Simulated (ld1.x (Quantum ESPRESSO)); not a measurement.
# Pseudopotential generation for Tb: ultrasoft, PBEsol, part 2 of 2

Aim: build the potential from the settings below, then test how well it stands in for the atom: other configurations, scattering, ghost states and the plane-wave cutoff that it needs.

ld1.x (Quantum ESPRESSO) 7.5; PBEsol, scalar-relativistic. Step numbers count through all parts.

### 3 Transferability test

Contents of Tb.test.in:

```
 &input
   title='Tb', zed=65., rel=1, dft='PBESOL', iswitch=2,
   config='[Xe] 4f9 5d0 6s2 6p0'
 /
 &test
   file_pseudo='Tb.UPF', nconf=8,
   configts(1)='4f9 5s2 5p6 5d0 6s2 6p0',
   configts(2)='4f9 5s2 5p6 5d0 6s1 6p0',
   configts(3)='4f9 5s2 5p6 5d0 6s0 6p0',
   configts(4)='4f8 5s2 5p6 5d0 6s0 6p0',
   configts(5)='4f7 5s2 5p6 5d0 6s0 6p0',
   configts(6)='4f8 5s2 5p6 5d1 6s1 6p0',
   configts(7)='4f9 5s2 5p6 5d0 6s0 6p2',
   configts(8)='4f9 5s2 5p6 5d0 6s1.5 6p0'
 /
```

Launch:

```console
$ ld1.x < Tb.test.in > Tb.test.out
```

Tb.test.out, the pseudopotential blocks, each with the warnings that came before it:

```text
     ---------------------- Testing the pseudopotential ----------------------

     Tb
     scalar relativistic calculation

     atomic number is 65.00   valence charge is 19.00
     dft =PBESOL   lsd =0 sic =0 latt =0  beta=0.20 tr2=1.0E-14
     mesh =1263 r(mesh) =  99.54529 xmin = -7.00 dx = 0.01250

     n l     nl             e AE (Ry)        e PS (Ry)    De AE-PS (Ry)
     4 3     4F   1( 9.00)       -0.22576       -0.22572       -0.00004
     1 0     5S   1( 2.00)       -3.49275       -3.49272       -0.00003
     2 1     5P   1( 6.00)       -1.82673       -1.82671       -0.00002
     3 2     5D   1( 0.00)       -0.09690       -0.09689       -0.00001
     2 0     6S   1( 2.00)       -0.27360       -0.27359       -0.00001
     3 1     6P   1( 0.00)       -0.08480       -0.08480       -0.00000

     eps = 9.7E-15  iter = 10

     Etot =  -23410.029872 Ry,  -11705.014936 Ha, -318509.682433 eV
     Etotps =  -316.145203 Ry,    -158.072602 Ha,   -4301.374618 eV

     Ekin =      76.985179 Ry,      38.492590 Ha,    1047.436726 eV
     Encl =    -496.289685 Ry,    -248.144843 Ha,   -6752.365159 eV
     Ehrt =     245.168910 Ry,     122.584455 Ha,    3335.692950 eV
     Ecxc =     -94.939930 Ry,     -47.469965 Ha,   -1291.723555 eV
     (Ecc =     -55.084689 Ry,     -27.542344 Ha,    -749.465368 eV)
     Epseu=     -47.069677 Ry,     -23.534839 Ha,    -640.415581 eV

     ---------------------- End of pseudopotential test ----------------------

     ---------------------- Testing the pseudopotential ----------------------

     Tb
     [...]
     n l     nl             e AE (Ry)        e PS (Ry)    De AE-PS (Ry)
     4 3     4F   1( 9.00)       -0.69342       -0.69333       -0.00009
     1 0     5S   1( 2.00)       -3.96553       -3.96491       -0.00062
     2 1     5P   1( 6.00)       -2.29830       -2.29788       -0.00042
     3 2     5D   1( 0.00)       -0.51242       -0.51317        0.00075
     2 0     6S   1( 1.00)       -0.64166       -0.64158       -0.00008
     3 1     6P   1( 0.00)       -0.39401       -0.39409        0.00008

     eps = 3.0E-15  iter = 10

     Etot =  -23409.575763 Ry,  -11704.787881 Ha, -318503.503969 eV
     Etotps =  -315.690947 Ry,    -157.845473 Ha,   -4295.194141 eV
     dEtot_ae =       0.454109 Ry
     dEtot_ps =       0.454257 Ry,   Delta E=      -0.000148 Ry

     [...]
     ---------------------- End of pseudopotential test ----------------------

     ---------------------- Testing the pseudopotential ----------------------

     Tb
     [...]
     n l     nl             e AE (Ry)        e PS (Ry)    De AE-PS (Ry)
     4 3     4F   1( 9.00)       -1.23856       -1.23912        0.00056
     1 0     5S   1( 2.00)       -4.51730       -4.51597       -0.00133
     2 1     5P   1( 6.00)       -2.84570       -2.84471       -0.00100
     3 2     5D   1( 0.00)       -0.99389       -0.99575        0.00186
     2 0     6S   1( 0.00)       -1.04021       -1.04000       -0.00022
     3 1     6P   1( 0.00)       -0.72765       -0.72797        0.00032

     eps = 2.1E-15  iter = 12

     Etot =  -23408.736860 Ry,  -11704.368430 Ha, -318492.090118 eV
     Etotps =  -314.851865 Ry,    -157.425933 Ha,   -4283.777854 eV
     dEtot_ae =       1.293011 Ry
     dEtot_ps =       1.293338 Ry,   Delta E=      -0.000327 Ry

     [...]
     ---------------------- End of pseudopotential test ----------------------

     Warning: n=1, l=0 expected 0 nodes, found 1
     Warning: n=4, l=3 expected 0 nodes, found 1
     ---------------------- Testing the pseudopotential ----------------------

     Tb
     [...]
     n l     nl             e AE (Ry)        e PS (Ry)    De AE-PS (Ry)
     4 3     4F   1( 8.00)       -2.51896       -2.56695        0.04799  !
     1 0     5S   1( 2.00)       -5.62572       -5.66017        0.03445  !
     2 1     5P   1( 6.00)       -3.87932       -3.89428        0.01495  !
     3 2     5D   1( 0.00)       -1.81811       -1.78836       -0.02975  !
     2 0     6S   1( 0.00)       -1.66302       -1.66855        0.00553  !
     3 1     6P   1( 0.00)       -1.25860       -1.24662       -0.01198  !

     eps = 3.3E-15  iter = 12

     Etot =  -23406.874176 Ry,  -11703.437088 Ha, -318466.747008 eV
     Etotps =  -312.972553 Ry,    -156.486276 Ha,   -4258.208512 eV
     dEtot_ae =       3.155696 Ry
     dEtot_ps =       3.172650 Ry,   Delta E=      -0.016955 Ry

     [...]
     ---------------------- End of pseudopotential test ----------------------

     ---------------------- Testing the pseudopotential ----------------------

     Tb
     [...]
     n l     nl             e AE (Ry)        e PS (Ry)    De AE-PS (Ry)
     4 3     4F   1( 7.00)       -3.99828       -4.15898        0.16070  !
     1 0     5S   1( 2.00)       -6.85190       -6.96787        0.11597  !
     2 1     5P   1( 6.00)       -5.02056       -5.06492        0.04436  !
     3 2     5D   1( 0.00)       -2.75991       -2.74844       -0.01146  !
     2 0     6S   1( 0.00)       -2.36491       -2.39541        0.03050  !
     3 1     6P   1( 0.00)       -1.87586       -1.83068       -0.04518  !

     eps = 6.3E-15  iter = 12

     Etot =  -23403.627199 Ry,  -11701.813599 Ha, -318422.569633 eV
     Etotps =  -309.630021 Ry,    -154.815010 Ha,   -4212.731046 eV
     dEtot_ae =       6.402673 Ry
     dEtot_ps =       6.515182 Ry,   Delta E=      -0.112510 Ry

     [...]
     ---------------------- End of pseudopotential test ----------------------

     ---------------------- Testing the pseudopotential ----------------------

     Tb
     [...]
     n l     nl             e AE (Ry)        e PS (Ry)    De AE-PS (Ry)
     4 3     4F   1( 8.00)       -1.13323       -1.20321        0.06998  !
     1 0     5S   1( 2.00)       -4.24245       -4.28359        0.04114  !
     2 1     5P   1( 6.00)       -2.52210       -2.53966        0.01757  !
     3 2     5D   1( 1.00)       -0.61526       -0.58101       -0.03425  !
     2 0     6S   1( 1.00)       -0.69272       -0.69794        0.00522  !
     3 1     6P   1( 0.00)       -0.42253       -0.41881       -0.00373

     eps = 7.4E-15  iter = 13

     Etot =  -23409.229536 Ry,  -11704.614768 Ha, -318498.793315 eV
     Etotps =  -315.298419 Ry,    -157.649209 Ha,   -4289.853528 eV
     dEtot_ae =       0.800335 Ry
     dEtot_ps =       0.846785 Ry,   Delta E=      -0.046449 Ry

     [...]
     ---------------------- End of pseudopotential test ----------------------

     ---------------------- Testing the pseudopotential ----------------------

     Tb
     [...]
     n l     nl             e AE (Ry)        e PS (Ry)    De AE-PS (Ry)
     4 3     4F   1( 9.00)       -0.42292       -0.42792        0.00500
     1 0     5S   1( 2.00)       -3.69762       -3.69621       -0.00140
     2 1     5P   1( 6.00)       -2.02876       -2.02685       -0.00191
     3 2     5D   1( 0.00)       -0.23846       -0.23782       -0.00064
     2 0     6S   1( 0.00)       -0.37613       -0.37601       -0.00012
     3 1     6P   1( 2.00)       -0.16759       -0.16750       -0.00008

     eps = 3.4E-15  iter = 11

     Etot =  -23409.632841 Ry,  -11704.816420 Ha, -318504.280554 eV
     Etotps =  -315.748074 Ry,    -157.874037 Ha,   -4295.971403 eV
     dEtot_ae =       0.397031 Ry
     dEtot_ps =       0.397129 Ry,   Delta E=      -0.000098 Ry

     [...]
     ---------------------- End of pseudopotential test ----------------------

     ---------------------- Testing the pseudopotential ----------------------

     Tb
     [...]
     n l     nl             e AE (Ry)        e PS (Ry)    De AE-PS (Ry)
     4 3     4F   1( 9.00)       -0.44870       -0.44857       -0.00013
     1 0     5S   1( 2.00)       -3.71803       -3.71771       -0.00032
     2 1     5P   1( 6.00)       -2.05167       -2.05145       -0.00022
     3 2     5D   1( 0.00)       -0.29494       -0.29524        0.00031
     2 0     6S   1( 1.50)       -0.45264       -0.45260       -0.00004
     3 1     6P   1( 0.00)       -0.23376       -0.23379        0.00002

     eps = 6.8E-15  iter = 13

     Etot =  -23409.848906 Ry,  -11704.924453 Ha, -318507.220266 eV
     Etotps =  -315.964168 Ry,    -157.982084 Ha,   -4298.911510 eV
     dEtot_ae =       0.180966 Ry
     dEtot_ps =       0.181035 Ry,   Delta E=      -0.000069 Ry

     [...]
     ---------------------- End of pseudopotential test ----------------------
```

Excitation and ionisation energies from 4f9 5s2 5p6 5d0 6s2 6p0, with the error of the potential. A star marks tests that logged a warning.

| valence configuration | charge | ΔE all-electron (eV) | error AE − PS (meV) |
| --- | --- | --- | --- |
| 4f9 5s2 5p6 5d0 6s1 6p0 | +1 | 6.178 | -2.0 |
| 4f9 5s2 5p6 5d0 6s0 6p0 | +2 | 17.592 | -4.4 |
| 4f8 5s2 5p6 5d0 6s0 6p0 * | +3 | 42.935 | -231 |
| 4f7 5s2 5p6 5d0 6s0 6p0 | +4 | 87.113 | -1531 |
| 4f8 5s2 5p6 5d1 6s1 6p0 | +1 | 10.889 | -632 |
| 4f9 5s2 5p6 5d0 6s0 6p2 | 0 | 5.402 | -1.3 |
| 4f9 5s2 5p6 5d0 6s1.5 6p0 | +0.5 | 2.462 | -0.9 |

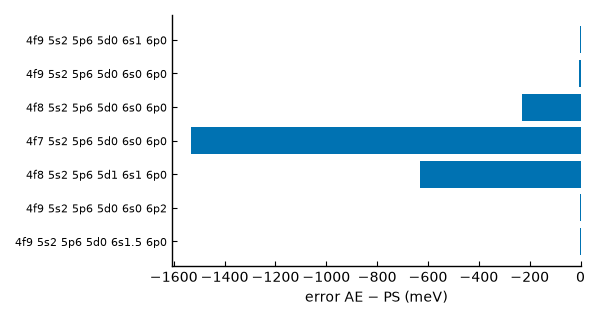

Error of the potential in each test configuration.

### 4 Does it scatter like the atom?

Taken from the files of the generation run. The phase is arctan(r·u′/u) with u = r·R, unwrapped, with energies in Ry. A pole is an energy at which the radial function vanishes at the test radius. The pseudo phase is shifted by a multiple of π to meet the all-electron one at the reference energy. Levels narrower than the energy grid can be missing from the poles. The last column is the largest difference on the grid between −1 and +1 Ry.

| channel | radius (bohr) | reference (Ry) | poles AE | poles PS | window around the reference with phases within 0.05 rad (Ry) | largest difference near zero (rad) |
| --- | --- | --- | --- | --- | --- | --- |
| s | 2.99 | -0.27 | -3.45, 2.31 | -3.45, 2.30 | below 4.7 | 0.001 |
| p | 2.99 | -0.08 | -1.69, 3.62 | -1.69, 3.58 | the whole range | 0.002 |
| d | 2.99 | -0.10 | 0.68 | 0.68 | the whole range | 0.000 |
| f | 2.99 | -0.23 | -0.20, 3.42 | -0.20, 3.51 | below 4.8 | 0.001 |

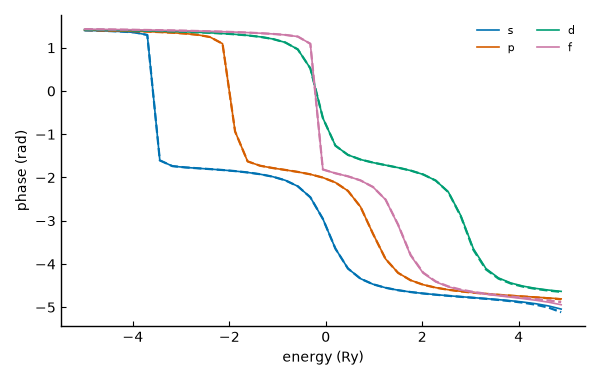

All-electron (solid) and pseudo (dashed) phases against energy.

### 5 Plane-wave convergence, by spherical Bessel functions

A separate test, outside the generator: the pseudo-atom's Hamiltonian at the reference potential is diagonalised in spherical Bessel functions j_l(qr) that vanish at 20 bohr, with q² up to the cutoff.

All-electron valence levels (Ry): 5s -3.4928, 6s -0.2736, 5p -1.8267, 6p -0.0848, 5d -0.0969, 4f -0.2258. The lowest levels of each channel (Ry) by cutoff; the last column sums, over occupied levels, occupation times the distance from the level at 400 Ry. A positive value at high cutoff is not a bound level.

| cutoff (Ry) | s #1 | s #2 | p #1 | p #2 | d #1 | f #1 | Σ f·Δε (mRy) |
| --- | --- | --- | --- | --- | --- | --- | --- |
| 8 | -3.4848 | -0.2528 | -1.7605 | -0.0735 | -0.0888 | 0.0958 | 3349.4 |
| 21 | -3.4927 | -0.2736 | -1.8264 | -0.0844 | -0.0970 | 0.0957 | 2896.4 |
| 40 | -3.4928 | -0.2737 | -1.8268 | -0.0848 | -0.0970 | 0.0954 | 2891.2 |
| 70 | -3.4928 | -0.2737 | -1.8268 | -0.0848 | -0.0970 | -0.2218 | 36.1 |
| 100 | -3.4928 | -0.2737 | -1.8268 | -0.0848 | -0.0970 | -0.2250 | 7.8 |
| 110 | -3.4928 | -0.2737 | -1.8268 | -0.0848 | -0.0970 | -0.2254 | 3.7 |
| 160 | -3.4928 | -0.2737 | -1.8268 | -0.0848 | -0.0970 | -0.2257 | 0.7 |
| 200 | -3.4928 | -0.2737 | -1.8268 | -0.0848 | -0.0970 | -0.2258 | 0.3 |
| 400 | -3.4928 | -0.2737 | -1.8268 | -0.0848 | -0.0970 | -0.2258 | 0.0 |

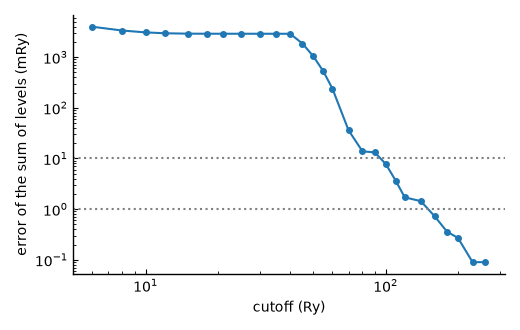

Occupation-weighted error of the valence levels against the cutoff; the dotted lines mark 10 and 1 mRy.

The sum stays within 10 mRy from 100 Ry and within 1 mRy from 160 Ry. The sum leaves out empty levels, which can need more. Ghost test: no level below the all-electron spectrum of its channel (s, p, d, f tested).

### 6 Summary of results

The summary covers parts 1 to 2.

```
                                                quantity                                   value
               cutoffs for 10 and 1 mRy, occupied levels                       100 Ry and 160 Ry
                                            bound ghosts                              none found
                            largest test error (AE − PS)  -1531 meV, for 4f7 5s2 5p6 5d0 6s0 6p0
largest phase difference near zero energy, channels read                               0.002 rad
         lowest eigenvalue of the overlap (Bessel basis)                               0.081 (s)
               density cutoff estimated by the generator                                  416 Ry
```

**Reading.** By total energies transferability is poor: the largest error is 1531 meV on 87.1 eV, for 4f7 5s2 5p6 5d0 6s0 6p0. That test lies far up in energy; among those under 40 eV, nearer to bonding, the largest error is 632 meV. The potential is hard: the looser tolerance needs 100 Ry. The slowest occupied level is 4f: taken alone it needs 100 Ry to come within 1 mRy, against 18 Ry for 6s. The Bessel-basis test finds no level below the valence levels. Near zero energy the phases of the channels with partial waves agree within 0.002 rad. These are tests on the free atom; a crystal test is still owed.

The calculation behind this took 2.3 s of wall time on one thread of Arm Neoverse V2. The machine was shared with other jobs.
